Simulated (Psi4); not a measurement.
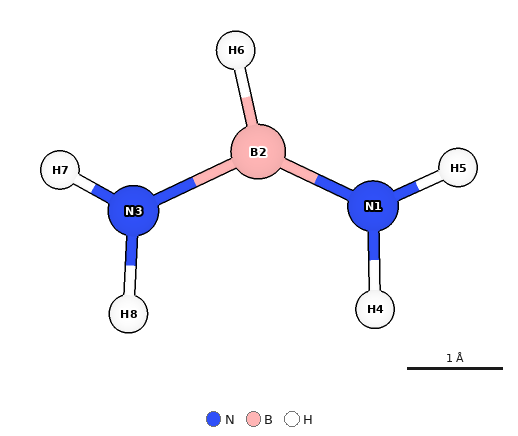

*The input geometry (ball-and-stick view, seen at a tilt; atoms are numbered from 1 in the order of the input).*

Run report: BN2H5, geometry relaxation (part 1 of 2)

BN2H5, SMILES NBN, computed with M06-2X/6-31+G*, RKS (Psi4 1.11).

The atoms were displaced at random from an optimised geometry.

**Input file (run_ase.py)**
```python
import numpy as np
from ase.calculators.psi4 import Psi4
from ase.io import read
from ase.optimize import BFGSLineSearch

atoms = read('bh5n2.xyz')
calc = Psi4(atoms=atoms, method='m06-2x', basis='6-31+G*', memory='1600MB', num_threads=1, charge=0, multiplicity=1, label='calc', reference='rks')
atoms.calc = calc

opt = BFGSLineSearch(atoms)
done = opt.run(fmax=0.01, steps=60)
print('converged:', done)
for s, p in zip(atoms.symbols, atoms.positions):
    print(f'{s:2s} {p[0]:12.6f} {p[1]:12.6f} {p[2]:12.6f}')
```

**File bh5n2.xyz**
```
8
BH5N2
N     -1.001277     0.537511    -0.498192
B      0.149861     0.393164     0.173418
N      0.935469    -0.811385     0.412827
H     -1.354929    -0.331601    -1.058159
H     -1.489347     1.368885    -0.766305
H      0.743179     1.172139     0.659959
H      1.647457    -0.873567     0.954436
H      0.557922    -1.756160     0.030826
```

Machine: 1 thread of AMD EPYC (Zen 3), 24 GiB of memory available, shared host.

Launch command:
```bash
python run_ase.py
```

**The program's output**
```
gradient() will perform analytic gradient computation.

   => Loading Basis Set <=

    Name: 6-31+G*
    Role: ORBITAL
    Keyword: BASIS

         ---------------------------------------------------------
                                   SCF
                              RKS Reference
                        1 Threads,   1525 MiB Core
         ---------------------------------------------------------

  ==> Geometry <==

    Molecular point group: c1
    Full point group: C1

    Geometry (in Angstrom), charge = 0, multiplicity = 1:

       Center              X                  Y                   Z               Mass
    ------------   -----------------  -----------------  -----------------  -----------------
         N           -0.993650922395     0.514520601562    -0.571825755172    14.003074004430
         B            0.188587725875     0.407895834435     0.203720424214    11.009305360000
         N            0.848474869792    -0.828989406191     0.414481268876    14.003074004430
         H           -1.449674624139    -0.261305821621    -1.031307700881     1.007825032230
         H           -1.462748226036     1.394967626161    -0.715277494885     1.007825032230
         H            0.645582662740     1.396714278692     0.698723228529     1.007825032230
         H            1.690203718946    -0.901902676886     0.964232288210     1.007825032230
         H            0.533663877369    -1.714916836777     0.044422603207     1.007825032230

  Running in c1 symmetry.

  Rotational constants: A =      1.74996  B =      0.30142  C =      0.25713 [cm^-1]
  Rotational constants: A =  52462.55335  B =   9036.30298  C =   7708.58470 [MHz]
  Nuclear repulsion =   68.509863714224380

  Charge       = 0
  Multiplicity = 1
  Electrons    = 24
  Nalpha       = 12
  Nbeta        = 12

  ==> Algorithm <==

  SCF Algorithm Type is DF.
  DIIS enabled.
  MOM disabled.
  Fractional occupation disabled.
  Guess Type is SAD.
  Energy threshold   = 1.00e-08
  Density threshold  = 1.00e-08
  Integral threshold = 1.00e-12

  ==> Primary Basis <==

  Basis Set: 6-31+G*
    Blend: 6-31+G*
    Number of shells: 34
    Number of basis functions: 67
    Number of Cartesian functions: 67
    Spherical Harmonics?: false
    Max angular momentum: 2

  ==> DFT Potential <==

   => LibXC <=

    Version 7.1.2

   => Composite Functional: M06-2X <=

    Deriv               =              1
    GGA                 =           TRUE
    Meta                =           TRUE

    Exchange Hybrid     =           TRUE
    MP2 Hybrid          =          FALSE

   => Exchange Functionals <=

    1.0000   XC_HYB_MGGA_X_M06_2X

   => Exact (HF) Exchange <=

    0.5400               HF

   => Correlation Functionals <=

    1.0000   XC_MGGA_C_M06_2X

   => LibXC Density Thresholds  <==

    XC_MGGA_C_M06_2X:  1.00E-12
    XC_HYB_MGGA_X_M06_2X:  1.00E-15

   => Molecular Quadrature <=

    Radial Scheme          =       TREUTLER
    Pruning Scheme         =           NONE
    Nuclear Scheme         =       TREUTLER

    Blocking Scheme        =         OCTREE
    BS radius alpha        =              1
    Pruning alpha          =              1
    Radial Points          =             75
    Spherical Points       =            302
    Total Points           =         174474
    Total Blocks           =           1330
    Max Points             =            256
    Max Functions          =             67
    Weights Tolerance      =       1.00E-15

   => Loading Basis Set <=

    Name: (6-31+G* AUX)
    Role: JKFIT
    Keyword: DF_BASIS_SCF

  ==> Integral Setup <==

  DFHelper Memory: AOs need 0.017 GiB; user supplied 0.337 GiB.
  SCF_SUBTYPE=INCORE selected. In-core MEM_DF algorithm will be used.
  Using in-core AOs.

  ==> MemDFJK: Density-Fitted J/K Matrices <==

    J tasked:                   Yes
    K tasked:                   Yes
    wK tasked:                   No
    Memory [MiB]:               345
    Algorithm:                 Core
    Schwarz Cutoff:           1E-12
    Mask sparsity (%):       0.0446
    Fitting Condition:        1E-10

   => Auxiliary Basis Set <=

  Basis Set: (6-31+G* AUX)
    Blend: HEAVY-AUG-CC-PVDZ-JKFIT
    Number of shells: 129
    Number of basis functions: 428
    Number of Cartesian functions: 428
    Spherical Harmonics?: false
    Max angular momentum: 3

  Cached 100.0% of DFT collocation blocks in 0.780 [GiB].

  Minimum eigenvalue in the overlap matrix is 3.2745864982E-03.
  Reciprocal condition number of the overlap matrix is 3.8306803015E-04.
    Using symmetric orthogonalization.

  ==> Pre-Iterations <==

  SCF Guess: Superposition of Atomic Densities via on-the-fly atomic UHF (no occupation information).

   -------------------------
    Irrep   Nso     Nmo
   -------------------------
     A         67      67
   -------------------------
    Total      67      67
   -------------------------

  ==> Iterations <==

                           Total Energy        Delta E     RMS |[F,P]|

   @DF-RKS iter SAD:  -136.63237723907292   -1.36632e+02   0.00000e+00
   @DF-RKS iter   1:  -137.05453189807750   -4.22155e-01   1.26876e-02 ADIIS/DIIS
   @DF-RKS iter   2:  -137.01843441541016    3.60975e-02   1.32871e-02 ADIIS/DIIS
   @DF-RKS iter   3:  -137.37915023613573   -3.60716e-01   7.58708e-04 ADIIS/DIIS
   @DF-RKS iter   4:  -137.38021938509033   -1.06915e-03   2.76712e-04 ADIIS/DIIS
   @DF-RKS iter   5:  -137.38040082137948   -1.81436e-04   2.44693e-05 DIIS
   @DF-RKS iter   6:  -137.38040284672587   -2.02535e-06   5.55523e-06 DIIS
   @DF-RKS iter   7:  -137.38040294163977   -9.49139e-08   9.92104e-07 DIIS
   @DF-RKS iter   8:  -137.38040294661505   -4.97528e-09   1.57031e-07 DIIS
   @DF-RKS iter   9:  -137.38040294671450   -9.94476e-11   9.72311e-08 DIIS
   @DF-RKS iter  10:  -137.38040294673212   -1.76215e-11   2.96901e-08 DIIS
   @DF-RKS iter  11:  -137.38040294673416   -2.04636e-12   1.93931e-09 DIIS
  Energy and wave function converged.

  ==> Post-Iterations <==

   Electrons on quadrature grid:
      Ntotal   =   24.0000024362 ; deviation = 2.436e-06

    Orbital Energies [Eh]
    ---------------------

    Doubly Occupied:

       1A    -14.739153     2A    -14.739143     3A     -7.034761
       4A     -0.966972     5A     -0.934317     6A     -0.598348
       7A     -0.582304     8A     -0.554574     9A     -0.489156
      10A     -0.396698    11A     -0.375347    12A     -0.300228

    Virtual:

      13A      0.010139    14A      0.021771    15A      0.039254
      16A      0.043040    17A      0.113838    18A      0.118488
      19A      0.122764    20A      0.155588    21A      0.167247
      22A      0.168261    23A      0.181541    24A      0.203939
      25A      0.204176    26A      0.245040    27A      0.284727
      28A      0.287327    29A      0.337073    30A      0.342269
      31A      0.450577    32A      0.479952    33A      0.599722
      34A      0.625915    35A      0.717553    36A      0.868338
      37A      0.935754    38A      0.966357    39A      0.974238
      40A      0.975249    41A      1.010510    42A      1.096324
      43A      1.099954    44A      1.113726    45A      1.141030
      46A      1.231097    47A      1.245276    48A      1.270737
      49A      1.285696    50A      1.348354    51A      1.404650
      52A      1.702886    53A      1.739997    54A      1.767842
      55A      1.902300    56A      2.037134    57A      2.138042
      58A      2.279450    59A      2.314183    60A      2.344933
      61A      2.545034    62A      2.620943    63A      2.671457
      64A      2.885067    65A      3.619147    66A      3.922622
      67A      3.971251

    Final Occupation by Irrep:
              A
    DOCC [    12 ]
    NA   [    12 ]
    NB   [    12 ]

  @DF-RKS Final Energy:  -137.38040294673416

   => Energetics <=

    Nuclear Repulsion Energy =             68.5098637142243803
    One-Electron Energy =                -320.5118708635609437
    Two-Electron Energy =                 124.1288347141209840
    DFT Exchange-Correlation Energy =      -9.5072305115185802
    Empirical Dispersion Energy =           0.0000000000000000
    VV10 Nonlocal Energy =                  0.0000000000000000
    Total Energy =                       -137.3804029467341650

Computation Completed

Properties will be evaluated at   0.000000,   0.000000,   0.000000 [a0]

Properties computed using the SCF density matrix

 Multipole Moments:

 ------------------------------------------------------------------------------------
     Multipole            Electronic (a.u.)      Nuclear  (a.u.)        Total (a.u.)
 ------------------------------------------------------------------------------------

 L = 1.  Multiply by 2.5417464519 to convert [e a0] to [Debye]
 Dipole X            :          0.0220843           -0.2197115           -0.1976272
 Dipole Y            :          0.0446211           -0.4691167           -0.4244956
 Dipole Z            :          0.0210493           -0.2305775           -0.2095282
 Magnitude           :                                                    0.5129865

 ------------------------------------------------------------------------------------

	total time  =          9 seconds =       0.15 minutes

         ------------------------------------------------------------
                                   SCF GRAD
         ------------------------------------------------------------

  ==> Geometry <==

    Molecular point group: c1
    Full point group: C1

    Geometry (in Angstrom), charge = 0, multiplicity = 1:

       Center              X                  Y                   Z               Mass
    ------------   -----------------  -----------------  -----------------  -----------------
         N           -0.993650922395     0.514520601562    -0.571825755172    14.003074004430
         B            0.188587725875     0.407895834435     0.203720424214    11.009305360000
         N            0.848474869792    -0.828989406191     0.414481268876    14.003074004430
         H           -1.449674624139    -0.261305821621    -1.031307700881     1.007825032230
         H           -1.462748226036     1.394967626161    -0.715277494885     1.007825032230
         H            0.645582662740     1.396714278692     0.698723228529     1.007825032230
         H            1.690203718946    -0.901902676886     0.964232288210     1.007825032230
         H            0.533663877369    -1.714916836777     0.044422603207     1.007825032230

  Nuclear repulsion =   68.509863714224380

  ==> Basis Set <==

  Basis Set: 6-31+G*
    Blend: 6-31+G*
    Number of shells: 34
    Number of basis functions: 67
    Number of Cartesian functions: 67
    Spherical Harmonics?: false
    Max angular momentum: 2

  ==> DFJKGrad: Density-Fitted SCF Gradients <==

    Gradient:                    1
    J tasked:                  Yes
    K tasked:                  Yes
    wK tasked:                  No
    Integrals threads:           1
    Memory [MiB]:             1144
    Schwarz Cutoff:          1E-12
    Fitting Condition:       1E-10

   => Auxiliary Basis Set <=

  Basis Set: (6-31+G* AUX)
    Blend: HEAVY-AUG-CC-PVDZ-JKFIT
    Number of shells: 129
    Number of basis functions: 428
    Number of Cartesian functions: 428
    Spherical Harmonics?: false
    Max angular momentum: 3

  ==> DFT Potential <==

   => LibXC <=

    Version 7.1.2

   => Composite Functional: M06-2X <=

    Deriv               =              1
    GGA                 =           TRUE
    Meta                =           TRUE

    Exchange Hybrid     =           TRUE
    MP2 Hybrid          =          FALSE

   => Exchange Functionals <=

    1.0000   XC_HYB_MGGA_X_M06_2X

   => Exact (HF) Exchange <=

    0.5400               HF

   => Correlation Functionals <=

    1.0000   XC_MGGA_C_M06_2X

   => LibXC Density Thresholds  <==

    XC_MGGA_C_M06_2X:  1.00E-12
    XC_HYB_MGGA_X_M06_2X:  1.00E-15

   => Molecular Quadrature <=

    Radial Scheme          =       TREUTLER
    Pruning Scheme         =           NONE
    Nuclear Scheme         =       TREUTLER

    Blocking Scheme        =         OCTREE
    BS radius alpha        =              1
    Pruning alpha          =              1
    Radial Points          =             75
    Spherical Points       =            302
    Total Points           =         174474
    Total Blocks           =           1330
    Max Points             =            256
    Max Functions          =             67
    Weights Tolerance      =       1.00E-15

  -Total Gradient:
     Atom            X                  Y                   Z
    ------   -----------------  -----------------  -----------------
       1       -0.000070153963    -0.000051584845    -0.000078948563
       2        0.000070397357     0.000003165084    -0.000039372165
       3        0.000005863370     0.000081646370     0.000009549671
       4        0.000007287499     0.000096228796    -0.000058598171
       5        0.000051287466    -0.000093850969     0.000107212877
       6        0.000047466903    -0.000005926587     0.000076451135
       7        0.000040360251     0.000028464313    -0.000025206428
       8       -0.000074038638     0.000109420717     0.000092503730

	total time  =          2 seconds =       0.03 minutes
```

**Standard output**
```
Step[ FC]     Time          Energy          fmax
BFGSLineSearch:    0[  0] 19:11:41    -3737.127920      11.1497
BFGSLineSearch:    1[  2] 19:12:18    -3738.047218       2.5912
BFGSLineSearch:    2[  4] 19:12:54    -3738.167342       1.1730
BFGSLineSearch:    3[  6] 19:13:30    -3738.226393       1.2334
BFGSLineSearch:    4[  8] 19:14:08    -3738.264812       0.5012
BFGSLineSearch:    5[ 10] 19:14:45    -3738.275742       0.5067
BFGSLineSearch:    6[ 12] 19:15:21    -3738.290911       0.3843
BFGSLineSearch:    7[ 14] 19:15:57    -3738.301931       0.3731
BFGSLineSearch:    8[ 16] 19:16:34    -3738.307587       0.3659
BFGSLineSearch:    9[ 18] 19:17:10    -3738.309746       0.1370
BFGSLineSearch:   10[ 19] 19:17:27    -3738.310804       0.0386
BFGSLineSearch:   11[ 20] 19:17:46    -3738.310988       0.0284
BFGSLineSearch:   12[ 21] 19:18:04    -3738.311124       0.0177
BFGSLineSearch:   13[ 22] 19:18:21    -3738.311177       0.0083
converged: True
N     -0.970925     0.475191    -0.584133
B      0.211313     0.368566     0.191413
N      0.871200    -0.868319     0.402174
H     -1.426949    -0.300635    -1.043615
H     -1.440023     1.355638    -0.727585
H      0.668308     1.357385     0.686416
H      1.712929    -0.941232     0.951925
H      0.556389    -1.754246     0.032115
```

**Trajectory as extended XYZ (Å, eV, eV/Å), 23 frames, from step=0 to step=22**
```
8
Properties=species:S:1:pos:R:3:forces:R:3 step=0 energy=-3737.12795
N    -1.0013    0.5375   -0.4982   -3.3715  -3.0689  -3.3264
B     0.1499    0.3932    0.1734    3.2411  -2.7628   1.4335
N     0.9355   -0.8114    0.4128   -8.7913  -1.7498  -6.6307
H    -1.3549   -0.3316   -1.0582    0.6066   2.2853   1.4192
H    -1.4893    1.3689   -0.7663    0.0330   0.4020   0.0973
H     0.7432    1.1721    0.6600    1.0231   3.2582   1.3287
H     1.6475   -0.8736    0.9544    6.0055  -0.4305   4.5449
H     0.5579   -1.7562    0.0308    1.2553   2.0546   1.1366
8
Properties=species:S:1:pos:R:3:forces:R:3 step=1 energy=-3736.87685
N    -1.0106    0.5192   -0.5110    2.9011   2.6959   2.8865
B     0.2592    0.3804    0.2460   -3.9989   3.2169  -1.9881
N     0.8289   -0.8060    0.3407    7.8987  -0.0651   5.3925
H    -1.2929   -0.2539   -0.9859   -1.5201  -2.3959  -1.9333
H    -1.4376    1.4128   -0.7177   -0.0151  -0.3638  -0.1266
H     0.8127    1.2673    0.7306    0.1896   1.1557   0.4665
H     1.8063   -0.8445    1.0828   -4.0337   0.0806  -3.2019
H     0.6316   -1.6826    0.0981   -1.4272  -4.3299  -1.4941
8
Properties=species:S:1:pos:R:3:forces:R:3 step=2 energy=-3738.04725
N    -1.0053    0.5296   -0.5037   -0.3683  -1.3121  -0.7218
B     0.1971    0.3876    0.2048   -0.2603  -0.5005  -0.3585
N     0.8894   -0.8091    0.3816    1.1120  -1.6999   0.6467
H    -1.3281   -0.2980   -1.0269   -0.1238   0.8538   0.3174
H    -1.4670    1.3879   -0.7453    0.0045   0.1330   0.0044
H     0.7732    1.2133    0.6905    0.6225   2.3357   0.9334
H     1.7162   -0.8610    1.0100   -1.0516   0.0946  -0.8827
H     0.5898   -1.7243    0.0599    0.0596   0.0964   0.0653
8
Properties=species:S:1:pos:R:3:forces:R:3 step=3 energy=-3736.06318
N    -1.0450    0.5028   -0.5507    6.5137  14.7409   8.9246
B     0.1973    0.4194    0.2066    1.2290   0.0965   0.6979
N     0.9273   -0.8566    0.4147   -1.8207   9.1729   0.0384
H    -1.3312   -0.1464   -0.9776   -5.8747 -12.0780  -8.2979
H    -1.4638    1.4797   -0.7245    0.8210  -2.6208   0.2166
H     0.8247    1.4738    0.7827   -1.5616  -1.8658  -1.2208
H     1.6743   -0.7760    0.9902    2.8591  -0.5489   2.0000
H     0.6028   -1.6271    0.0901   -2.1650  -6.9020  -2.3636
```

The Psi4 run behind this (8 atoms in its input) took 6.9 min of wall time on one thread of AMD EPYC 7B13 (Zen 3). The machine was shared with other jobs.
